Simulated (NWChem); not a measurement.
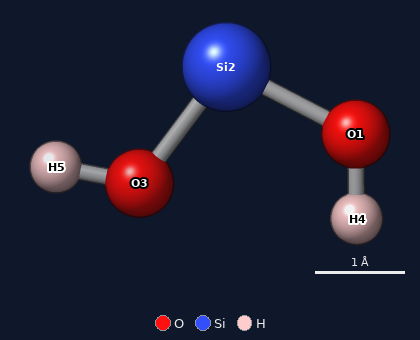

Figure 1. The structure (ball-and-stick view, seen at a tilt; atoms are numbered from 1 in the order of the input).

**SiH$_{2}$O$_{2}$: single-point calculation**

SiH$_{2}$O$_{2}$, computed with HF/cc-pVDZ, RHF (NWChem 7.3.0).

The run did not end well.

Input file
```
start h2o2si
memory stack 880 mb heap 220 mb global 1100 mb

geometry units angstrom noautosym nocenter noautoz
 O    -3.700530   -0.333020   -1.100050
 Si   -4.182800    1.227530   -1.268180
 O    -5.785320    1.061600   -0.857000
 H    -4.363800   -0.976310   -0.826190
 H    -6.311270    1.864520   -0.877400
 bqO     -1.156280     0.305980    -0.270900
 bqZn     0.394920    -0.280920     0.315700
 bqF      1.868320    -0.922620     0.979400
 bqH     -1.106980     0.897580    -1.024200
end

basis spherical bse
 O library cc-pVDZ
 Si library cc-pVDZ
 H library cc-pVDZ
 bqO library O cc-pVDZ
 bqZn library Zn cc-pVDZ
 bqF library F cc-pVDZ
 bqH library H cc-pVDZ
end

scf
 thresh 1e-08
 maxiter 80
 print low
end

task scf energy
```

Hardware: 1 thread of Intel Xeon (Sapphire Rapids), 16 GiB of memory available, shared host.

Launched with:
```bash
nwchem h2o2si.nw > h2o2si.out
```

Output
```
Northwest Computational Chemistry Package (NWChem) 7.3.0
             --------------------------------------------------------

           Job information
           ---------------

    nwchem branch   = 7.3.0
    use scalapack   = T
    input           = h2o2si.nw
    prefix          = h2o2si.
    data base       = ./h2o2si.db
    status          = startup
    nproc           =        1

           Memory information
           ------------------

    heap     =     28835836 doubles =      220.0 Mbytes
    stack    =    115343361 doubles =      880.0 Mbytes
    global   =    144179200 doubles =     1100.0 Mbytes (distinct from heap & stack)
    total    =    288358397 doubles =     2200.0 Mbytes
    verify   = yes
    hardfail = no

           Directory information
           ---------------------

  0 permanent = .
  0 scratch   = .

                                NWChem Input Module
                                -------------------

 Scaling coordinates for geometry "geometry" by  1.889725989
 (inverse scale =  0.529177249)

                             Geometry "geometry" -> ""
                             -------------------------

 Output coordinates in angstroms (scale by  1.889725989 to convert to a.u.)

  No.       Tag          Charge          X              Y              Z
 ---- ---------------- ---------- -------------- -------------- --------------
    1 O                    8.0000    -3.70053000    -0.33302000    -1.10005000
    2 Si                  14.0000    -4.18280000     1.22753000    -1.26818000
    3 O                    8.0000    -5.78532000     1.06160000    -0.85700000
    4 H                    1.0000    -4.36380000    -0.97631000    -0.82619000
    5 H                    1.0000    -6.31127000     1.86452000    -0.87740000
    6 bqO                  0.0000    -1.15628000     0.30598000    -0.27090000
    7 bqZn                 0.0000     0.39492000    -0.28092000     0.31570000
    8 bqF                  0.0000     1.86832000    -0.92262000     0.97940000
    9 bqH                  0.0000    -1.10698000     0.89758000    -1.02420000

      Atomic Mass
      -----------

      O                 15.994910
      Si                27.976930
      H                  1.007825

 Effective nuclear repulsion energy (a.u.)     103.6462380020

            Nuclear Dipole moment (a.u.)
            ----------------------------
        X                 Y               Z
 ---------------- ---------------- ----------------
  -274.2390574695    45.1687408051   -66.3568021233

            XYZ format geometry
            -------------------
     9
 geometry
 O                    -3.70053000    -0.33302000    -1.10005000
 Si                   -4.18280000     1.22753000    -1.26818000
 O                    -5.78532000     1.06160000    -0.85700000
 H                    -4.36380000    -0.97631000    -0.82619000
 H                    -6.31127000     1.86452000    -0.87740000
 bqO                  -1.15628000     0.30598000    -0.27090000
 bqZn                  0.39492000    -0.28092000     0.31570000
 bqF                   1.86832000    -0.92262000     0.97940000
 bqH                  -1.10698000     0.89758000    -1.02420000

 ==============================================================================
                                internuclear distances
 ------------------------------------------------------------------------------
       center one      |      center two      | atomic units |  angstroms
 ------------------------------------------------------------------------------
    2 Si               |   1 O                |     3.10293  |     1.64200
    3 O                |   2 Si               |     3.14210  |     1.66273
    4 H                |   1 O                |     1.82116  |     0.96372
    5 H                |   3 O                |     1.81426  |     0.96006
    6 bqO              |   1 O                |     5.19899  |     2.75118
    6 bqO              |   2 Si               |     6.26855  |     3.31717
    7 bqZn             |   6 bqO              |     3.32440  |     1.75920
    8 bqF              |   6 bqO              |     6.60618  |     3.49584
    8 bqF              |   7 bqZn             |     3.28572  |     1.73873
    9 bqH              |   1 O                |     5.42672  |     2.87169
    9 bqH              |   2 Si               |     5.86396  |     3.10307
    9 bqH              |   6 bqO              |     1.81245  |     0.95910
    9 bqH              |   7 bqZn             |     4.40752  |     2.33236
    9 bqH              |   8 bqF              |     7.60129  |     4.02243
 ------------------------------------------------------------------------------
                         number of included internuclear distances:         14
 ==============================================================================

 ==============================================================================
                                 internuclear angles
 ------------------------------------------------------------------------------
        center 1       |       center 2       |       center 3       |  degrees
 ------------------------------------------------------------------------------
    2 Si               |   1 O                |   4 H                |   117.47
    2 Si               |   1 O                |   6 bqO              |    94.69
    2 Si               |   1 O                |   9 bqH              |    81.99
    4 H                |   1 O                |   6 bqO              |   134.90
    4 H                |   1 O                |   9 bqH              |   154.17
    1 O                |   6 bqO              |   9 bqH              |    87.37
    1 O                |   2 Si               |   3 O                |    99.38
    2 Si               |   1 O                |   6 bqO              |    94.69
    2 Si               |   1 O                |   9 bqH              |    81.99
    3 O                |   2 Si               |   6 bqO              |   141.01
    3 O                |   2 Si               |   9 bqH              |   157.71
    2 Si               |   9 bqH              |   6 bqO              |    94.38
    2 Si               |   3 O                |   5 H                |   116.06
    6 bqO              |   1 O                |   2 Si               |    94.69
    1 O                |   6 bqO              |   7 bqZn             |   146.98
    1 O                |   6 bqO              |   8 bqF              |   145.72
    1 O                |   6 bqO              |   9 bqH              |    87.37
    2 Si               |   6 bqO              |   7 bqZn             |   175.90
    2 Si               |   6 bqO              |   8 bqF              |   174.02
    6 bqO              |   9 bqH              |   2 Si               |    94.38
    6 bqO              |   7 bqZn             |   8 bqF              |   176.04
    7 bqZn             |   6 bqO              |   9 bqH              |   114.98
    8 bqF              |   6 bqO              |   9 bqH              |   116.95
    6 bqO              |   7 bqZn             |   8 bqF              |   176.04
    7 bqZn             |   6 bqO              |   9 bqH              |   114.98
    8 bqF              |   7 bqZn             |   9 bqH              |   162.07
    8 bqF              |   7 bqZn             |   6 bqO              |   176.04
    8 bqF              |   6 bqO              |   9 bqH              |   116.95
    8 bqF              |   7 bqZn             |   9 bqH              |   162.07
    9 bqH              |   1 O                |   2 Si               |    81.99
    9 bqH              |   6 bqO              |   1 O                |    87.37
    1 O                |   9 bqH              |   7 bqZn             |   112.35
    1 O                |   9 bqH              |   8 bqF              |   119.16
    2 Si               |   9 bqH              |   6 bqO              |    94.38
    2 Si               |   9 bqH              |   7 bqZn             |   137.49
    2 Si               |   9 bqH              |   8 bqF              |   145.13
    9 bqH              |   6 bqO              |   7 bqZn             |   114.98
    9 bqH              |   6 bqO              |   8 bqF              |   116.95
    9 bqH              |   7 bqZn             |   8 bqF              |   162.07
 ------------------------------------------------------------------------------
                            number of included internuclear angles:         39
 ==============================================================================

                      Basis "ao basis" -> "" (spherical)
                      -----
  [basis functions not shown]

 Summary of "ao basis" -> "" (spherical)
 ------------------------------------------------------------------------------
       Tag                 Description            Shells   Functions and Types
 ---------------- ------------------------------  ------  ---------------------
 O                          cc-pVDZ                  6       14   3s2p1d
 Si                         cc-pVDZ                  8       18   4s3p1d
 H                          cc-pVDZ                  3        5   2s1p
 bqO                        cc-pVDZ                  6       14   3s2p1d
 bqZn                       cc-pVDZ                 15       43   6s5p3d1f
 bqF                        cc-pVDZ                  6       14   3s2p1d
 bqH                        cc-pVDZ                  3        5   2s1p

                                 NWChem SCF Module
                                 -----------------

  ao basis        = "ao basis"
  functions       =   132
  atoms           =     9
  closed shells   =    16
  open shells     =     0
  charge          =   0.00
  wavefunction    = RHF
  input vectors   = atomic
  output vectors  = ./h2o2si.movecs
  use symmetry    = F
  symmetry adapt  = F

 Forming initial guess at       0.6s

 Starting SCF solution at       3.3s
```

What the run reported

```tsv
quantity	value
outcome	stopped at the time limit
basis functions	132
wall time	5.9 min
peak memory	0.14 GiB
```

Diagnosis

The run was cut off by its time limit, so the output is incomplete.
